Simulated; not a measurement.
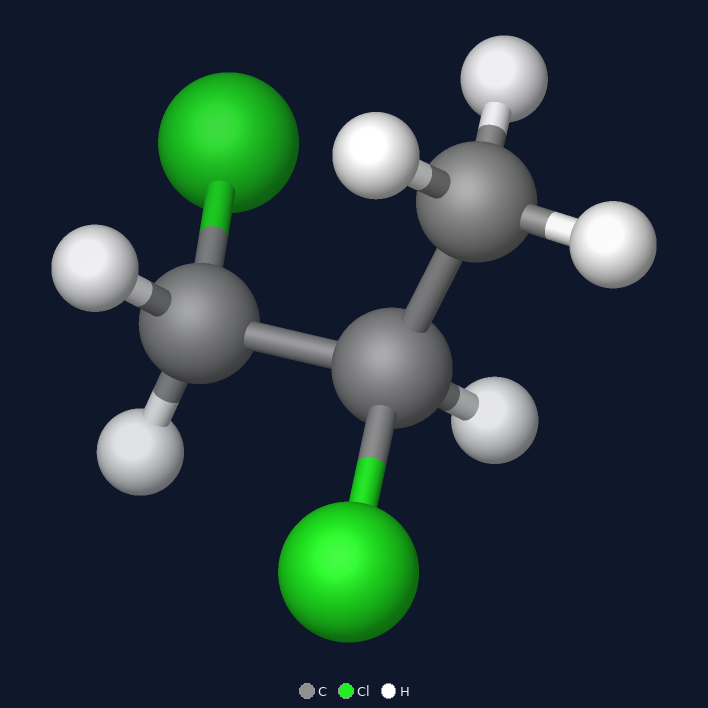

The picture shows the input geometry.

Input:

```yaml
crystal:
  periodic: [false, false, false]
  atoms:
    - {symbol: C, position_ang: [-1.001347, -0.656928, 0.516111]}
    - {symbol: C, position_ang: [0.373363, -0.039686, 0.456602]}
    - {symbol: Cl, position_ang: [1.625364, -1.314672, 0.663603]}
    - {symbol: C, position_ang: [0.691524, 0.653055, -0.850929]}
    - {symbol: Cl, position_ang: [-0.354121, 2.079727, -1.078801]}
    - {symbol: H, position_ang: [-1.757947, 0.121840, 0.401172]}
    - {symbol: H, position_ang: [-1.128612, -1.389394, -0.283705]}
    - {symbol: H, position_ang: [-1.156356, -1.156981, 1.471989]}
    - {symbol: H, position_ang: [0.527502, 0.654547, 1.283451]}
    - {symbol: H, position_ang: [1.720320, 1.005955, -0.863106]}
    - {symbol: H, position_ang: [0.525610, -0.014664, -1.695888]}
basis:
  gaussian: {orbitals: def2-SVP}
hamiltonian: {xc: {name: BLYP}, dispersion: d4}
md: {timestep: 1 fs, n_steps: 20, ensemble: nve, temperature: 300, initial_velocities: maxwell_boltzmann, seed: 358}
```

It was started with:

```sh
dft run in.yaml --threads 4 --pin off --events-out ev --progress --plain --max-ram 10444MiB
```

Output (its end):

```
mean field -28241.61692529 eV, -1037.8602791491 hartree, gradient 1.9e-5 eV, S^2 0.000000; 1 other end points of the search recorded, 0 dependent functions left out
the calculation of the forces begins
reference -28241.61723102 eV, -1037.8602903844 hartree; 29, 29 occupied and 79, 79 virtual orbitals, 1212 factors
md step    20: t =    20.00 fs  T =   140.3 K  F+E_penalty+E_count = -28242.19669193 eV  E_kin = 0.163209 eV  conserved = -28242.03348342 eV  (31 SCF iters, 3 dispersion substeps)
Total energy: -28242.19699766 eV, -1037.8815964153 hartree
Atom 0 at    -1.034288    -0.604546     0.455489 Å, force     0.624671     0.709892     0.327637 eV/Å
Atom 1 at     0.407812     0.034326     0.456365 Å, force    -0.747215    -0.686318     0.217334 eV/Å
Atom 2 at     1.647978    -1.344248     0.687976 Å, force    -0.133267     0.382113     0.239049 eV/Å
Atom 3 at     0.715471     0.611210    -0.923656 Å, force    -1.168854    -0.823151     0.290768 eV/Å
Atom 4 at    -0.382383     2.080328    -1.045483 Å, force     0.189848     0.090146    -0.610386 eV/Å
Atom 5 at    -1.765813     0.225075     0.224612 Å, force     0.295881    -0.791785     0.104243 eV/Å
Atom 6 at    -1.019148    -1.401724    -0.298212 Å, force    -0.270083    -0.006288    -0.535162 eV/Å
Atom 7 at    -1.305438    -1.139853     1.387784 Å, force     0.165493     0.422494     0.216202 eV/Å
Atom 8 at     0.525176     0.822677     1.246780 Å, force     0.195277    -0.591279    -0.180787 eV/Å
Atom 9 at     1.741254     0.941381    -1.027195 Å, force     0.630244     0.234819    -0.150069 eV/Å
Atom 10 at     0.449817    -0.214690    -1.656979 Å, force     0.218006     1.059359     0.081171 eV/Å
Dipole moment:    -0.065664    -0.006330    -0.019530 e Å
```

Self-consistency was reached.

Timing: a run of the calculation behind this (11 atoms in its input) took 16 s of wall time on 4 threads of Intel Xeon Platinum 8488C. The host was shared, so the time is rough. The program was a development build.
